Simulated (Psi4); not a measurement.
**One shape, several levels: doublet C2H3N+**

We compute a comparison of 3 runs (UHF/STO-3G, UB3LYP/6-31G*, UHSE06/def2-TZVP) of doublet C2H3N+. The job is set up through a Python script.

The results are computed with Psi4 1.11.

## 1. The molecule

C2H3N+: 6 atoms, total charge +1, spin state doublet. SMILES of the parent species: `CC#N`. The coordinates come from a PBE0-D4/def2-TZVP relaxation. That shape belongs to the parent species and isn't relaxed for this state.

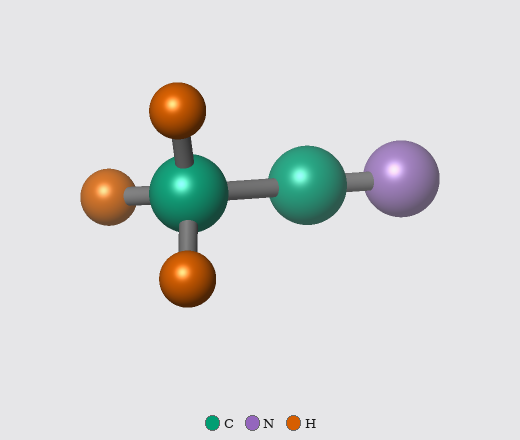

The structure, seen from a chosen angle (carbon teal, nitrogen purple, hydrogen orange).

## 2. The energy at UHF/STO-3G (run 1)

File run.py:

```python
import psi4

psi4.set_memory('1600 MB')
psi4.set_num_threads(1)
psi4.set_output_file('run.log', False)

geom = psi4.geometry("""
1 2
C     -0.280940     0.335300    -0.214270
C      0.554920    -0.662210     0.423280
N      1.217610    -1.453160     0.928690
H      0.116120     0.582760    -1.199830
H     -1.297020    -0.044950    -0.329220
H     -0.310690     1.242250     0.391350
units angstrom
symmetry c1
""")

options = {'basis': 'STO-3G', 'reference': 'uhf', 'puream': True, 'e_convergence': 1e-09, 'd_convergence': 1e-08, 'scf_type': 'pk', 'maxiter': 100}
psi4.set_options(options)

result, w = psi4.energy("hf", return_wfn=True)
psi4.oeprop(w, "WIBERG_LOWDIN_INDICES", "LOWDIN_CHARGES", "MULLIKEN_CHARGES", title="HF")
print(f'total energy {result:.8f} hartree = {result * 27.211386:.5f} eV')
```

The run is started by

```console
$ python run.py
```

run.log:

```text
[...]
  Running in c1 symmetry.
[...]
  Nuclear repulsion =   58.755196754850189
[...]
  Multiplicity = 2
[...]
  Nalpha       = 11
  Nbeta        = 10
[...]
    Number of basis functions: 18
[...]
   @UHF iter   1:  -129.80113706845006   -1.66647e+00   1.95884e-02 DIIS/ADIIS
[...]
   @UHF iter  35:  -129.88963065590983    2.68017e-11   8.31375e-09 DIIS
[...]
   @S^2 Observed:                7.585240658E-01
[...]
    Orbital Energies [Eh]
    ---------------------
    Alpha Occupied:
       1A    -15.888553     2A    -11.596985     3A    -11.404239
       4A     -1.673567     5A     -1.308567     6A     -0.978649
       7A     -0.945876     8A     -0.912729     9A     -0.883948
      10A     -0.822330    11A     -0.799847
    Alpha Virtual:
      12A     -0.106216    13A     -0.066905    14A      0.216543
      15A      0.404899    16A      0.412705    17A      0.439399
      18A      0.874656
    Beta Occupied:
[...]
  @UHF Final Energy:  -129.88963065590983
   => Energetics <=
    Nuclear Repulsion Energy =             58.7551967548501892
    One-Electron Energy =                -283.9978904415124248
    Two-Electron Energy =                  95.3530630307523950
    Total Energy =                       -129.8896306559098264
  UHF NO Occupations:
  HONO-2 :    9  A 1.9997319
  HONO-1 :   10  A 1.9963429
[...]
 Multipole Moments:
 ------------------------------------------------------------------------------------
     Multipole            Electronic (a.u.)      Nuclear  (a.u.)        Total (a.u.)
 ------------------------------------------------------------------------------------
 L = 1.  Multiply by 2.5417464519 to convert [e a0] to [Debye]
 Dipole X            :          2.1623329           -2.6916652           -0.5293323
 Dipole Y            :         -2.6161207            3.2122445            0.5961238
 Dipole Z            :          1.6300733           -2.0530444           -0.4229710
 Magnitude           :                                                    0.9024748
[...]
  Mulliken Charges: (a.u.)
   Center  Symbol    Alpha    Beta     Spin     Total
       1     C     3.08980  3.10861 -0.01881 -0.19841
       2     C     2.89583  2.65677  0.23906  0.44740
       3     N     3.79199  3.07119  0.72080  0.13681
       4     H     0.41051  0.37957  0.03094  0.20992
       5     H     0.41127  0.37753  0.03374  0.21120
       6     H     0.40060  0.40633 -0.00572  0.19307
   Total alpha = 11.00000, Total beta = 10.00000, Total charge =  1.00000
  Lowdin Charges: (a.u.)
   Center  Symbol    Alpha    Beta     Spin     Total
[...]
```

The script printed:

```text
total energy -129.88963066 hartree = -3534.47688 eV
```

Run time: 2.8 s. Hardware: 1 thread of AMD EPYC 7R43 (Zen 3), shared host; peak memory 0.18 GiB.

## 3. Energy and gradient at UB3LYP/6-31G(d) (spherical functions) (run 2)

File job.py:

```python
import psi4

psi4.set_memory(1600000000)
psi4.set_num_threads(1)
psi4.set_output_file('psi4.out', False)

geom = psi4.geometry("""
1 2
C     -0.53089966     0.63362517    -0.40491162
C      1.04864682    -1.25139554     0.79988327
N      2.30094943    -2.74607442     1.75496975
H      0.21943500     1.10125680    -2.26735010
H     -2.45101258    -0.08494319    -0.62213563
H     -0.58711901     2.34751228     0.73954432
units au
symmetry c1
no_reorient
no_com
""")

options = {'basis': '6-31G*', 'reference': 'uks', 'puream': True, 'e_convergence': 1e-09, 'd_convergence': 1e-08, 'scf_type': 'pk', 'dft_radial_points': 99, 'dft_spherical_points': 590, 'maxiter': 100}
psi4.set_options(options)

E, wfn = psi4.gradient("b3lyp", return_wfn=True)
psi4.oeprop(wfn, "MAYER_INDICES", "QUADRUPOLE", "DIPOLE")
print('gradient / Eh bohr^-1')
print(E.np.round(6))
print(f'energy = {wfn.energy():.10f} Eh')
```

The run is started by

```console
$ python job.py
```

psi4.out:

```text
[...]
  Running in c1 symmetry.
[...]
  Nuclear repulsion =   58.755196711164928
[...]
  Multiplicity = 2
[...]
  Nalpha       = 11
  Nbeta        = 10
[...]
    Number of basis functions: 48
[...]
   @UKS iter   1:  -132.22195345499466   -7.34270e-02   8.57515e-03 ADIIS/DIIS
[...]
   @UKS iter  38:  -132.30536564357357    2.27374e-13   1.34724e-09 DIIS
[...]
   @S^2 Observed:                7.526100832E-01
[...]
    Orbital Energies [Eh]
    ---------------------
    Alpha Occupied:
       1A    -14.717010     2A    -10.605178     3A    -10.501614
       4A     -1.301556     5A     -1.068747     6A     -0.807666
       7A     -0.766541     8A     -0.743286     9A     -0.698069
      10A     -0.688772    11A     -0.659122
    Alpha Virtual:
      12A     -0.302257    13A     -0.275494    14A     -0.146858
      15A     -0.089324    16A     -0.077093    17A     -0.068619
      18A      0.038266    19A      0.230605    20A      0.244973
      21A      0.313365    22A      0.355171    23A      0.365091
      24A      0.380472    25A      0.509661    26A      0.518854
[...]
  @UKS Final Energy:  -132.30536564357357
   => Energetics <=
    Nuclear Repulsion Energy =             58.7551967111649276
    One-Electron Energy =                -287.0946591319095660
    Two-Electron Energy =                 110.9760350392424186
    DFT Exchange-Correlation Energy =     -14.9419382620713463
    Empirical Dispersion Energy =           0.0000000000000000
    VV10 Nonlocal Energy =                  0.0000000000000000
    Total Energy =                       -132.3053656435735661
[...]
  -Total Gradient:
     Atom            X                  Y                   Z
    ------   -----------------  -----------------  -----------------
       1       -0.024003425618     0.005585967662    -0.034962126839
       2        0.097509329509    -0.114177599078     0.075957860525
       3       -0.083443813001     0.099723945388    -0.063545263774
       4       -0.001378553381     0.002967406624     0.017378292255
       5        0.012270597624     0.009033688083     0.008968732304
       6       -0.000953849378    -0.003133913097    -0.003797148592
[...]
 Multipole Moments:
 ------------------------------------------------------------------------------------
     Multipole            Electronic (a.u.)      Nuclear  (a.u.)        Total (a.u.)
 ------------------------------------------------------------------------------------
 L = 1.  Multiply by 2.5417464519 to convert [e a0] to [Debye]
 Dipole X            :        -16.3305028           16.3944324            0.0639296
 Dipole Y            :         19.4390689          -19.5653173           -0.1262484
 Dipole Z            :        -12.4919939           12.5046767            0.0126829
 Magnitude           :                                                    0.1420792
 L = 2.  Multiply by 1.3450342976 to convert [e a0^2] to [Debye ang]
 Quadrupole XX       :        -61.2651684           51.7499887           -9.5151797
 Quadrupole XY       :         54.5089653          -55.0504466           -0.5414814
[...]
```

Standard output:

```text
gradient / Eh bohr^-1
[[-0.024003  0.005586 -0.034962]
 [ 0.097509 -0.114178  0.075958]
 [-0.083444  0.099724 -0.063545]
 [-0.001379  0.002967  0.017378]
 [ 0.012271  0.009034  0.008969]
 [-0.000954 -0.003134 -0.003797]]
energy = -132.3053656436 Eh
```

It took 54 s on 1 thread of AMD EPYC 7R43 (Zen 3), shared host; peak memory 0.67 GiB.

## 4. Energy and gradient at UHSE06/def2-TZVP (run 3)

File calc.py:

```python
import psi4

psi4.set_memory('1600 MB')
psi4.set_num_threads(1)
psi4.core.set_output_file('psi4.out', False)

molecule = psi4.geometry("""
1 2
C     -0.280940     0.335300    -0.214270
C      0.554920    -0.662210     0.423280
N      1.217610    -1.453160     0.928690
H      0.116120     0.582760    -1.199830
H     -1.297020    -0.044950    -0.329220
H     -0.310690     1.242250     0.391350
units angstrom
symmetry c1
no_reorient
no_com
""")

options = {'reference': 'uks', 'puream': True, 'e_convergence': 1e-09, 'd_convergence': 1e-08, 'scf_type': 'pk', 'dft_radial_points': 99, 'dft_spherical_points': 590, 'maxiter': 100}
psi4.set_options(options)

E, wfn = psi4.gradient('hse06/def2-TZVP', return_wfn=True)
psi4.oeprop(wfn, 'MAYER_INDICES', 'QUADRUPOLE', 'WIBERG_LOWDIN_INDICES')
print('gradient / Eh bohr^-1')
print(E.np.round(6))
print(f'energy = {wfn.energy():.10f} Eh')
```

The run is started by

```console
$ python calc.py
```

psi4.out:

```text
[...]
  Running in c1 symmetry.
[...]
  Nuclear repulsion =   58.755196754850189
[...]
  Multiplicity = 2
[...]
  Nalpha       = 11
  Nbeta        = 10
[...]
    Number of basis functions: 111
[...]
   @UKS iter   1:  -132.08622765425986   -1.12711e-01   4.74126e-03 ADIIS/DIIS
[...]
   @UKS iter  34:  -132.20603088131733   -8.52651e-14   1.97110e-09 DIIS
[...]
   @S^2 Observed:                7.534045467E-01
[...]
    Orbital Energies [Eh]
    ---------------------
    Alpha Occupied:
       1A    -14.743203     2A    -10.623375     3A    -10.526552
       4A     -1.308339     5A     -1.070121     6A     -0.803975
       7A     -0.765768     8A     -0.739580     9A     -0.697735
      10A     -0.685816    11A     -0.654577
    Alpha Virtual:
      12A     -0.311437    13A     -0.282439    14A     -0.190758
      15A     -0.111081    16A     -0.107841    17A     -0.101370
      18A     -0.091107    19A     -0.026978    20A     -0.021168
      21A      0.028150    22A      0.035240    23A      0.040873
      24A      0.113748    25A      0.184853    26A      0.205533
[...]
  @UKS Final Energy:  -132.20603088131733
   => Energetics <=
    Nuclear Repulsion Energy =             58.7551967548501892
    One-Electron Energy =                -287.2570882430590018
    Two-Electron Energy =                 110.5349744247930630
    DFT Exchange-Correlation Energy =     -14.2391138179015933
    Empirical Dispersion Energy =           0.0000000000000000
    VV10 Nonlocal Energy =                  0.0000000000000000
    Total Energy =                       -132.2060308813173322
[...]
  -Total Gradient:
     Atom            X                  Y                   Z
    ------   -----------------  -----------------  -----------------
       1       -0.026257137468     0.009729269142    -0.035657751083
       2        0.088986776653    -0.104009771053     0.069457326437
       3       -0.068671926254     0.082131190532    -0.052251585688
       4       -0.001624663660     0.004135140877     0.014138438487
       5        0.009141070760     0.008923599935     0.007504875179
       6       -0.001579066776    -0.000903329329    -0.003194757499
[...]
 Multipole Moments:
 ------------------------------------------------------------------------------------
     Multipole            Electronic (a.u.)      Nuclear  (a.u.)        Total (a.u.)
 ------------------------------------------------------------------------------------
 L = 1.  Multiply by 2.5417464519 to convert [e a0] to [Debye]
 Dipole X            :        -16.3331420           16.3944324            0.0612904
 Dipole Y            :         19.4495196          -19.5653172           -0.1157976
 Dipole Z            :        -12.4887852           12.5046768            0.0158916
 Magnitude           :                                                    0.1319778
 L = 2.  Multiply by 1.3450342976 to convert [e a0^2] to [Debye ang]
 Quadrupole XX       :        -61.2062141           51.7499886           -9.4562255
 Quadrupole XY       :         54.4276396          -55.0504465           -0.6228069
[...]
```

Standard output:

```text
gradient / Eh bohr^-1
[[-0.026257  0.009729 -0.035658]
 [ 0.088987 -0.10401   0.069457]
 [-0.068672  0.082131 -0.052252]
 [-0.001625  0.004135  0.014138]
 [ 0.009141  0.008924  0.007505]
 [-0.001579 -0.000903 -0.003195]]
energy = -132.2060308813 Eh
```

Run time: 3.9 min. Hardware: 1 thread of AMD EPYC 7R43 (Zen 3), shared host; peak memory 0.76 GiB.

## 5. All runs side by side

```tsv
run	level	task	integration grid	energy (Eh)	HOMO energy (eV)	LUMO energy (eV)	⟨S²⟩	wall time
1	UHF/STO-3G	energy	–	-129.889631	-21.20	-9.66	0.759	2.8 s
2	UB3LYP/6-31G* (spherical functions)	gradient	99 radial × 590 angular	-132.305366	-17.65	-15.28	0.753	54 s
3	UHSE06/def2-TZVP	gradient	99 radial × 590 angular	-132.206031	-17.52	-15.26	0.753	3.9 min
```

## 6. Outcome

| quantity | value |
| --- | --- |
| run 3: total energy | -132.20603 Eh |
| run 3: HOMO energy (highest over α and β) | -17.52 eV |
| run 3: LUMO energy (lowest over α and β) | -15.26 eV |
| run 3: ⟨S²⟩ | 0.753 |
| run 3: largest force on an atom | 7.893 eV/Å |

What this shows: Totals of different functionals can't be ranked against each other. In run 1 the basis is minimal, so the values are rough. All runs together took 4.9 min, the longest 3.9 min.
